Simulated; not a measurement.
**SrNbO3: what a guessed cell relaxes into**

The task: take a trial cell of SrNbO3 to zero force and stress.

Method: DFT PBE, scalar-relativistic, plane waves, PAW.

1 further run of the same task is left out (set aside as unsound or not needed).

**1. The system as given**

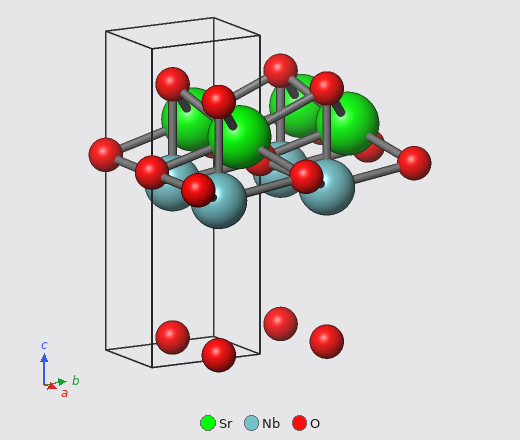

The starting structure, seen slightly off an axis (strontium green, niobium teal, oxygen red). 2×2×1 cells are drawn. Atoms on the faces are drawn again on the opposite ones.

Coordinates:

```xyz
5
Lattice="3.5990 0.0000 0.0000 -1.7995 3.1168 0.0000 0.0000 0.0000 7.3005" Properties=species:S:1:pos:R:3 pbc="T T T"
Sr    0.0000    2.0779    5.2066
Nb    1.7995    1.0389    3.9914
O     1.7995    1.0389    0.4523
O     0.0000    0.0000    4.4669
O     1.7995    1.0389    6.2495
```

Recipe of the guess: random cell by space group and Wyckoff sites (P3m1, No. 156). Lengths come from tabulated atomic sizes and are only a guess.

**2. Probe: one point on a coarse mesh**

Input file input.yaml:

```yaml
crystal:
  lattice:
    - [3.59897846, 0.0, 0.0]
    - [-1.79948923, 3.11680678, 0.0]
    - [0.0, 0.0, 7.30051324]
  atoms:
    - { symbol: Sr, position: [0.33333333, 0.66666667, 0.71318754] }
    - { symbol: Nb, position: [0.66666667, 0.33333333, 0.5467264] }
    - { symbol: O, position: [0.66666667, 0.33333333, 0.06195954] }
    - { symbol: O, position: [0.0, 0.0, 0.611856] }
    - { symbol: O, position: [0.66666667, 0.33333333, 0.85603818] }
basis:
  ecutwfc: 420
kpoints:
  mp_grid: { grid: [6, 6, 4] }
hamiltonian:
  xc: pbe
scf:
  occupations: { method: gaussian, width: 0.1 }
  lower_state_search: "off"
output:
  forces: true
  stress: true
  eigenvalues: true
```

Command:

```sh
$ dft run input.yaml --threads 1 --pin off --max-ram 2560MiB --backend cpu --events-out ev --progress --plain --runs-dir out
```

Standard output, shortened:

```text
Warning: RAYON_NUM_THREADS=1 ignored (pool sized by the plan → 1); use --threads N
[...]
Pseudopotentials: kind: paw
Pseudopotential: Sr, paw, valence charge 10, recommended cutoff 420 eV (normal), Sr.paw
Pseudopotential: Nb, paw, valence charge 13, recommended cutoff 420 eV (normal), Nb.paw
Pseudopotential: O, paw, valence charge 6, recommended cutoff 420 eV (normal), O.paw
Functional definition: PBE
[...]
Crystal: 5 atoms, lattice volume = 81.892 Å³
Basis set: ecut = 420 eV, 1549 PW (Γ), exchange–correlation on 50×50×100 points (8 copies of the dense FFT grid, shifted against one another)
Bands: 26, of which v1, the nominal top of the filled ones, is band 21 counted from 1 (20 counted from 0)
Symmetry: 6 space group operations
[...]
SCF converged after 11 iterations
Free energy (F): -9787.692554 eV
[...]
E sigma→0 (E₀):  -9787.663808 eV
Entropy (-TS):   -0.057491 eV (-11.498 meV/atom)
Fermi energy:    8.066646 eV
[...]
--- Forces (eV/Å), atoms counted from 1 ---
  atom   1  Sr     0.00000000     0.00000000    10.71033908
  atom   2  Nb     0.00000000    -0.00000000    -6.89344790
  atom   3  O     -0.00000000     0.00000000    -1.60219254
  atom   4  O     -0.00000000     0.00000000    -3.41586688
  atom   5  O      0.00000000     0.00000000     1.20093808
[...]
--- Stress (GPa, compression-positive) ---
       42.892336       0.000000       0.000000
        0.000000      42.892336       0.000000
        0.000000       0.000000      10.325142
  P = ⅓ Tr σ = 32.0366 GPa (320.366 kbar)
--- Band table (eV; the first three rows and the last of 24) ---
[... band rows left out ...]
[...]
```

Run time: 6.6 s. Hardware: 1 thread of Arm Neoverse V1, shared host; peak memory 0.32 GiB.

Read-out: pressure 32.0 GPa, largest force 10.71 eV/Å, gap on this mesh none (metal). A guess like this is first relaxed loosely on the coarse mesh.

(Continued in part 2 of 3.)
